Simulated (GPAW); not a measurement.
Run report: CuHO, property calculation

- system: CuHO, SMILES [OH][Cu]
- method: HSE06/plane waves, dispersion D4, scalar-relativistic datasets (GPAW 26.7.0)

The geometry comes from this level: GFN2-xTB.

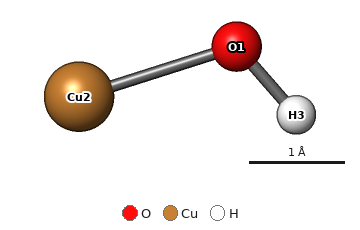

Figure 1. The structure as given in the input (ball-and-stick view, seen on its broad side; atoms are numbered from 1 in the order of the input). Sticks mark near contacts.

## Input file (molecule.py)
```python
import numpy as np
from ase.calculators.mixing import SumCalculator
from ase.io.zmatrix import parse_zmatrix
from ase.units import Debye
from dftd4.ase import DFTD4
from gpaw import GPAW, PW

# Atomic positions
zmat = """
O
Cu 1 r2
H 1 r3 2 a3
"""
values = dict(r2=1.742505, r3=0.954849, a3=113.28821)
atoms = parse_zmatrix(zmat, defs=values)
atoms.center(vacuum=4.5)

# Calculator
calculator = GPAW(mode=PW(600),
                  xc='HSE06',
                  occupations={'name': 'fermi-dirac', 'width': 0.02},
                  eigensolver={'name': 'rmm-diis', 'niter': 2},
                  maxiter=60,
                  setups={'Cu': ':d,5.0'},
                  txt='molecule.txt')
atoms.calc = SumCalculator([DFTD4(method='HSE06'), calculator])

energy = atoms.get_potential_energy()
print(f'Energy                  {energy:.5f} eV')
forces = atoms.get_forces()
print('Forces (eV/Ang)')
for symbol, f in zip(atoms.symbols, forces):
    print(f'{symbol:2} {f[0]:9.4f} {f[1]:9.4f} {f[2]:9.4f}')
dipole = calculator.get_dipole_moment(atoms) / Debye
print(f'Dipole: {np.linalg.norm(dipole):.3f} D')
```

Machine: 1 thread of Arm Neoverse V2, 24 GiB of memory available, shared host.

Command:
```bash
python3 -u molecule.py | tee molecule.out
```

## What the program printed
```
Energy                  36.81734 eV
Forces (eV/Ang)
O    -1.1173   -0.3630    0.0000
Cu    1.1956    0.0373    0.0000
H    -0.0607    0.3257    0.0000
Dipole: 3.992 D
```

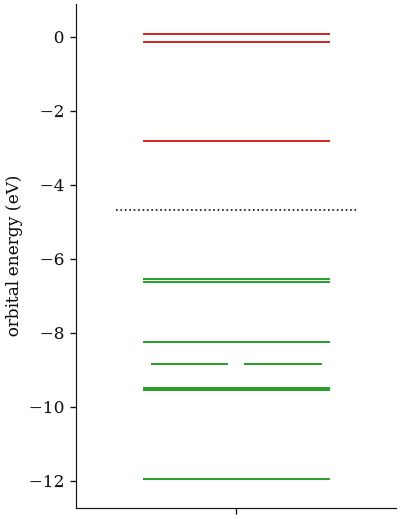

Figure 2. Orbital energies near the frontier; the dotted line parts filled from empty levels, and levels within 0.02 eV of each other stand side by side. Highest filled −6.56 eV, lowest empty −2.81 eV, 3.75 eV apart.

## Summary

| quantity | value |
| --- | --- |
| outcome | converged |
| energy relative to the program's reference atoms | 36.8173 eV |
| dispersion energy | −0.000735 hartree |
| largest force | 1.196 eV/Å |
| HOMO | −6.56 eV |
| LUMO | −2.81 eV |
| dipole moment | 3.99 D |
| wall time | 1.9 min |
| peak memory | 0.48 GiB |

Settings noted for this run: setups set to {"Cu": ":d,5.0"}; solver set to rmm-diis; niter set to 2.
